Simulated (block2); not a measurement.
**Cl2 (chlorine): DMRG/STO-6G**

Aim: the energy change on altering one bond length of Cl2 (chlorine) at DMRG/STO-6G, from 2 runs. 

The results are computed with block2 0.5.4.

2 further runs of the same task are left out: 2 set aside as unsound or not needed.

## 1. The structure to begin with

Cl2 has 2 atoms, charge 0, and is taken as a singlet. As SMILES, `ClCl`. The shape is that of a PBE0-D4/def2-TZVP optimisation.

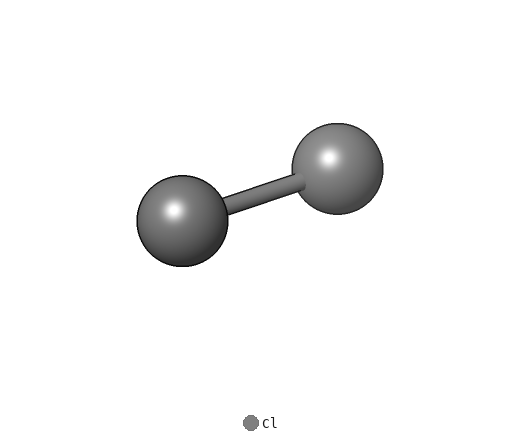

Viewed from a chosen angle; chlorine grey.

## 2. A single-point energy at DMRG/STO-6G

The input, make_fcidump.py:

```python
import numpy as np
from pyscf import ao2mo, cc, dft, gto, lo, mcscf, mp, scf
from pyscf.tools import fcidump

geom = """
Cl
Cl 1 1.982422
"""
mol = gto.M(
    atom=geom,
    basis="sto-6g",
    verbose=3,
    max_memory=2000,
)
print("basis functions = %d" % (mol.nao))
mf = scf.RHF(mol)
mf.conv_tol = 1e-10
mf.max_cycle = 200
mf.kernel()
if not mf.converged:
    mf = mf.newton().run(mf.mo_coeff, mf.mo_occ)
print("E(HF) = %.10f" % (mf.e_tot))
# single-reference ladder for comparison
ref = mf
pt = mp.MP2(ref, frozen=10).run()
mycc = cc.CCSD(ref, frozen=10)
mycc.max_cycle = 150
mycc.kernel()
print(f"MP2 total energy = {pt.e_tot:.10f}")
if mycc.converged:
    print(f"E(CCSD) = {mycc.e_tot:.10f}")
    print(f"E(CCSD(T)) = {mycc.e_tot + mycc.ccsd_t():.10f}")
    print(f"T1 = {mycc.get_t1_diagnostic():.4f}")
# a few density functionals on the same geometry and basis
ks = dft.RKS(mol, xc="blyp").set(conv_tol=1e-9, verbose=3).run()
if ks.converged:
    print("E(BLYP) = %.8f" % (ks.e_tot))
ks = dft.RKS(mol, xc="lda,vwn5").set(conv_tol=1e-9, verbose=3).run()
if ks.converged:
    print(f"E(SVWN5) = {ks.e_tot:.8f}")
ks = dft.RKS(mol, xc="m06l").set(conv_tol=1e-9, verbose=3).run()
if ks.converged:
    print("E(M06-L) = %.8f" % (ks.e_tot))
ks = dft.RKS(mol, xc="hse06").set(conv_tol=1e-9, verbose=3).run()
if ks.converged:
    print(f"E(HSE06) = {ks.e_tot:.8f}")
# localise doubly occupied and virtual orbitals apart
mo = mf.mo_coeff.copy()
for a, b in ((10, 17), (17, 18)):
    if b - a > 1:
        mo[:, a:b] = lo.Boys(mol, mo[:, a:b]).kernel()
mf.mo_coeff = mo
# write the integrals of the correlated orbitals
cas = mcscf.CASCI(mf, 8, 14)
h1, ecore = cas.get_h1eff()
fcidump.from_integrals("FCIDUMP", h1, cas.get_h2eff(), 8, 14, nuc=ecore, ms=0)
# exact diagonalisation in the same space
ci = mcscf.CASCI(mf, 8, (7, 7))
ci.fix_spin_(ss=0)
ci.fcisolver.conv_tol = 1e-10
ci.fcisolver.max_cycle = 200
ci.kernel()
print("E(FCI) = %.10f" % (ci.e_tot))
```

The input, input.conf:

```
sym c1
orbitals FCIDUMP
nelec 14
spin 0
irrep 1
occ 2 2 2 2 2 2 2 0
cbias 0.2
schedule
0 25 1E-08 1E-03
3 50 1E-08 1E-04
7 75 1E-08 1E-04
9 100 1E-08 1E-05
11 100 1E-09 0.0
end
maxiter 17
sweep_tol 1E-06
gaopt default
mem 1g
num_thrds 1
prefix ./tmp
outputlevel 1
onepdm
```

On the command line:

```bash
python make_fcidump.py && block2main input.conf
```

What it wrote:

```text
$ python make_fcidump.py
basis functions = 18
converged SCF energy = -915.925870586594
E(HF) = -915.9258705866
E(RMP2) = -915.944297123006  E_corr = -0.0184265364120301
E(SCS-RMP2) = -915.947982430289  E_corr = -0.0221118436944361
E(CCSD) = -915.953437397452  E_corr = -0.02756681085792198
MP2 total energy = -915.9442971230
E(CCSD) = -915.9534373975
CCSD(T) correction = 5.94193619832246e-20
E(CCSD(T)) = -915.9534373975
T1 = 0.0035
converged SCF energy = -917.09792475295
E(BLYP) = -917.09792475
converged SCF energy = -914.093491805552
E(SVWN5) = -914.09349181
converged SCF energy = -917.304604756377
E(M06-L) = -917.30460476
converged SCF energy = -916.943320008914
E(HSE06) = -916.94332001
CASCI E = -915.953437402132  E(CI) = -42.1536242153473  S^2 = 0.0000000
E(FCI) = -915.9534374021

$ block2main input.conf

[... 34 lines left out ...]
integral sym error =            0
[... 51 lines left out ...]
Final canonical form =  CRRRRRRR 0
DMRG Energy = -915.953437401260658
[... 2 lines left out ...]
Build NPDM MPO | Nsites =     8 | Nmaxops =  2 | SymbolFree = T | Cutoff = 0.00e+00
 Site =     0 /     8 .. L =        4 R =        1 M =            0 Tmid = 0.000 T = 0.000
 Site =     1 /     8 .. L =        4 R =       15 M =           15 Tmid = 0.000 T = 0.000
 Site =     2 /     8 .. L =        4 R =       13 M =           13 Tmid = 0.000 T = 0.000
 Site =     3 /     8 .. L =        4 R =       11 M =           11 Tmid = 0.000 T = 0.000
 Site =     4 /     8 .. L =        4 R =        9 M =            9 Tmid = 0.000 T = 0.000
 Site =     5 /     8 .. L =        4 R =        7 M =            7 Tmid = 0.000 T = 0.000
 Site =     6 /     8 .. L =        4 R =        5 M =            5 Tmid = 0.000 T = 0.000
 Site =     7 /     8 .. L =        1 R =        4 M =            4 Tmid = 0.000 T = 0.000
Ttotal =      0.000

Expectation | Direction =  forward | BRA bond dimension =   25 | KET bond dimension =   25
Time elapsed =      0.010
NPDM Sorting | Nsites =     8 | Nmaxops =  2 | DotSite = 2 | SymbolFree = T | Compressed = T | LowMem = F | Mem = 512 B
Ttotal =      0.000

DMRG OCC =   1.966 1.989 1.989 1.999 1.999 1.999 1.999 0.061
```

Run time: 6.1 s. Hardware: 1 thread of Intel Xeon Platinum 8488C (Sapphire Rapids), shared host; peak memory 0.18 GiB.

## 3. The distorted shape: a single-point energy at DMRG/STO-6G

The input, prepare.py:

```python
from pyscf import ao2mo, cc, dft, gto, mcscf, mp, scf
from pyscf.tools import fcidump

geom = """
Cl
Cl 1 2.2798
"""
mol = gto.M(
    atom=geom,
    basis="sto-6g",
    verbose=4,
    max_memory=2000,
)
print("nao = %d" % (mol.nao))
mf = scf.RHF(mol)
mf.conv_tol = 1e-10
mf.max_cycle = 200
mf.kernel()
if not mf.converged:
    mf = mf.newton().run(mf.mo_coeff, mf.mo_occ)
print("E(HF) = %.10f" % (mf.e_tot))
# MP2, CCSD and CCSD(T) with the same frozen core
ref = mf
pt = mp.MP2(ref, frozen=10).run()
mycc = cc.CCSD(ref, frozen=10)
mycc.max_cycle = 150
mycc.kernel()
print("MP2 total energy = %.10f" % (pt.e_tot))
if mycc.converged:
    print("E(CCSD) = %.10f" % (mycc.e_tot))
    print(f"E(CCSD(T)) = {mycc.e_tot + mycc.ccsd_t():.10f}")
    print("T1 diagnostic = %.4f" % (mycc.get_t1_diagnostic()))
# a few density functionals on the same geometry and basis
ks = dft.RKS(mol, xc="blyp").set(conv_tol=1e-9, verbose=3).run()
if ks.converged:
    print("E(BLYP) = %.8f" % (ks.e_tot))
ks = dft.RKS(mol, xc="lda,vwn5").set(conv_tol=1e-9, verbose=3).run()
if ks.converged:
    print(f"E(SVWN5) = {ks.e_tot:.8f}")
ks = dft.RKS(mol, xc="m06l").set(conv_tol=1e-9, verbose=3).run()
if ks.converged:
    print(f"E(M06-L) = {ks.e_tot:.8f}")
ks = dft.RKS(mol, xc="hse06").set(conv_tol=1e-9, verbose=3).run()
if ks.converged:
    print("E(HSE06) = %.8f" % (ks.e_tot))
# CCSD natural orbitals
occ_no, mo = mcscf.addons.make_natural_orbitals(cc.CCSD(mf, frozen=10).run())
mf.mo_coeff = mo
# write the integrals of the correlated orbitals
cas = mcscf.CASCI(mf, 8, 14)
h1, ecore = cas.get_h1eff()
fcidump.from_integrals("FCIDUMP", h1, cas.get_h2eff(), 8, 14, nuc=ecore, ms=0)
# FCI check
ci = mcscf.CASCI(mf, 8, (7, 7))
ci.fix_spin_(ss=0)
ci.fcisolver.conv_tol = 1e-10
ci.fcisolver.max_cycle = 200
ci.kernel()
print("exact diagonalisation = %.10f" % (ci.e_tot))
```

The input, dmrg.conf:

```
sym c1
orbitals FCIDUMP
nelec 14
spin 0
irrep 1
occ 2 2 2 2 2 2 2 0
cbias 0.2
schedule
0 25 1E-07 1E-03
4 50 1E-07 1E-04
8 75 1E-07 1E-04
10 100 1E-07 1E-05
13 100 1E-08 0.0
end
maxiter 19
sweep_tol 1E-06
gaopt default
mem 2g
num_thrds 1
prefix ./tmp
outputlevel 1
onepdm
```

On the command line:

```bash
python prepare.py && block2main dmrg.conf
```

What it wrote:

```text
$ python prepare.py

[INPUT] verbose = 4
[INPUT] num. atoms = 2
[INPUT] num. electrons = 34
[INPUT] charge = 0
[INPUT] spin (= nelec alpha-beta = 2S) = 0
[INPUT] symmetry False subgroup None
[INPUT] Mole.unit = angstrom
[INPUT] Symbol           X                Y                Z      unit          X                Y                Z       unit  Magmom
[INPUT]  1 Cl     0.000000000000   0.000000000000   0.000000000000 AA    0.000000000000   0.000000000000   0.000000000000 Bohr   0.0
[INPUT]  2 Cl     2.279800000000   0.000000000000   0.000000000000 AA    4.308197618783   0.000000000000   0.000000000000 Bohr   0.0

nuclear repulsion = 67.081416771594
number of shells = 10
number of NR pGTOs = 108
number of NR cGTOs = 18
basis = sto-6g
ecp = {}
CPU time:         0.48
nao = 18

[... 31 lines left out ...]
converged SCF energy = -915.90963867533
[... 35 lines left out ...]
CCSD converged
[... 15 lines left out ...]
converged SCF energy = -917.105199933069
[... 21 lines left out ...]
converged SCF energy = -917.303559579364
[... 25 lines left out ...]
Init t2, MP2 energy = -915.938433153985  E_corr(MP2) -0.028794478654644
[... 26 lines left out ...]
sorting_mo_energy = False
[... 54 lines left out ...]
integral sym error =            0
[... 58 lines left out ...]
DMRG Energy = -915.957170710103696
[... 2 lines left out ...]
Build NPDM MPO | Nsites =     8 | Nmaxops =  2 | SymbolFree = T | Cutoff = 0.00e+00
 Site =     0 /     8 .. L =        4 R =        1 M =            0 Tmid = 0.000 T = 0.000
 Site =     1 /     8 .. L =        4 R =       15 M =           15 Tmid = 0.000 T = 0.000
 Site =     2 /     8 .. L =        4 R =       13 M =           13 Tmid = 0.000 T = 0.000
 Site =     3 /     8 .. L =        4 R =       11 M =           11 Tmid = 0.000 T = 0.000
 Site =     4 /     8 .. L =        4 R =        9 M =            9 Tmid = 0.000 T = 0.000
 Site =     5 /     8 .. L =        4 R =        7 M =            7 Tmid = 0.000 T = 0.000
 Site =     6 /     8 .. L =        4 R =        5 M =            5 Tmid = 0.000 T = 0.000
 Site =     7 /     8 .. L =        1 R =        4 M =            4 Tmid = 0.000 T = 0.000
Ttotal =      0.000

Expectation | Direction =  forward | BRA bond dimension =   25 | KET bond dimension =   25
Time elapsed =      0.013
NPDM Sorting | Nsites =     8 | Nmaxops =  2 | DotSite = 2 | SymbolFree = T | Compressed = T | LowMem = F | Mem = 512 B
Ttotal =      0.000

DMRG OCC =   2.000 2.000 2.000 1.998 1.998 1.998 1.859 0.148
```

Run time: 6.9 s. Hardware: 1 thread of Intel Xeon Platinum 8488C (Sapphire Rapids), shared host; peak memory 0.18 GiB.

## 4. Summary of results

At DMRG/STO-6G, 10 core orbitals frozen:

| quantity | value |
| --- | --- |
| run 1, DMRG/STO-6G: total energy | -915.95344 Eh |
| run 1, DMRG/STO-6G: T1 diagnostic of the CCSD step | 0.004 |
| distorted shape: total energy | -915.95717 Eh |
| distorted shape: T1 diagnostic of the CCSD step | 0.005 |
| energy change with the Cl1–Cl2 bond stretched from 1.982 to 2.280 Å | -0.102 eV |

**Reading.** With the Cl1–Cl2 bond stretched from 1.982 to 2.280 Å the energy falls by 0.10 eV (2.3 kcal/mol). The first shape isn't relaxed at this level, so the change isn't measured from a minimum. The minimal basis adds a large error of its own.
